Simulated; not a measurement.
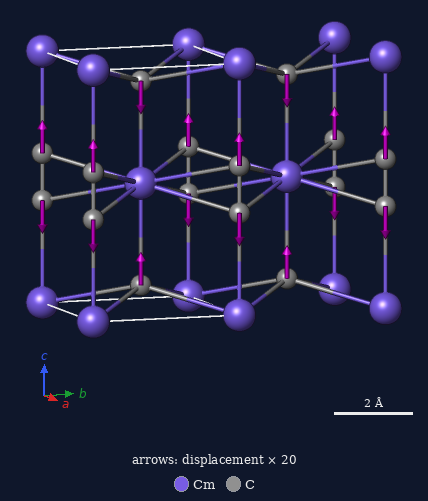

This is a relaxation of crystalline CmC$_{2}$ (a generated structure, set up in I4/mmm) (coarse preliminary run). The starting structure is drawn; purple arrows show the displacements (the part carried along by the change of the cell is left out), 20 times their true length.

A ball-and-stick model of the conventional cell (2 times the calculation's cell), repeated 1 × 2 × 1 with one cell outlined, seen slightly off an axis. Lengths and directions refer to the drawn axes.

All numbers below come from DFT PBE, scalar-relativistic, plane waves, PAW.

Input file:
```yaml
crystal:
  lattice:
    - [-1.9865352591, 1.9865352591, 3.2581220959]
    - [1.9865352591, -1.9865352591, 3.2581220959]
    - [1.9865352591, 1.9865352591, -3.2581220959]
  atoms:
    - { symbol: Cm, position: [0.0, 0.0, 0.0], spin: 7.0 }
    - { symbol: C, position: [0.406, 0.406, 0.0] }
    - { symbol: C, position: [0.594, 0.594, 0.0] }
basis:
  ecutwfc: 420
kpoints:
  mp_grid: { grid: [6, 6, 6] }
hamiltonian:
  xc: pbe
scf:
  occupations: { method: gaussian, width: 0.1 }
output:
  forces: true
  stress: true
  eigenvalues: true
  populations: true
magnetization:
  spin_polarized: true
relax:
  adjacent_minimum: "off"
  f_tol: 0.03
  max_steps: 40
  cell: { stress_tol: 0.3, fix: [volume] }
```

Launched with:
```bash
dft run input.yaml --threads 2 --pin off --max-ram 4096MiB --backend cpu --events-out ev --progress --plain --runs-dir out
```

Q: Atoms of which element are displaced furthest, and by how much?

A: Carbon: up to 0.044 Å, against 0.000 Å for curium.

Q: What happened in the run?

A: The largest moves relative to the cell, 0.044 Å, are those of C2 and C3. C3 goes along +c. Cm stays in place. The drawn cell changes at constant volume: a = b 3.973 → 3.985 Å (+0.3 %), c 6.516 → 6.478 Å (−0.6 %). Among the contacts that change: C2–C3 1.225 → 1.305 Å, Cm1–C2 2.646 → 2.587 Å, Cm1–C2 (another image) 2.875 → 2.892 Å. The space group stays I4/mmm (No. 139). The energy falls by 72.5 meV per atom in 4 accepted moves (5 points after the start). The largest force component goes from 5.8 to 0.0017 eV/Å. The pressure goes from −3.22 to −10.09 GPa. The SCF was repeated once at an unchanged geometry on a basis and grid sized afresh for the cell, which shifted the energy by less than 0.05 meV per atom at most. The run may lie on a higher electronic state than the lowest, so the end point isn't shown to be the ground-state structure.

Cost: the PBE fixed-volume relaxation behind this (3 atoms in its input) took 21 s on 2 threads of Arm Neoverse N1, with a peak memory of 0.37 GiB. The host was shared with other jobs. The program was a development build.
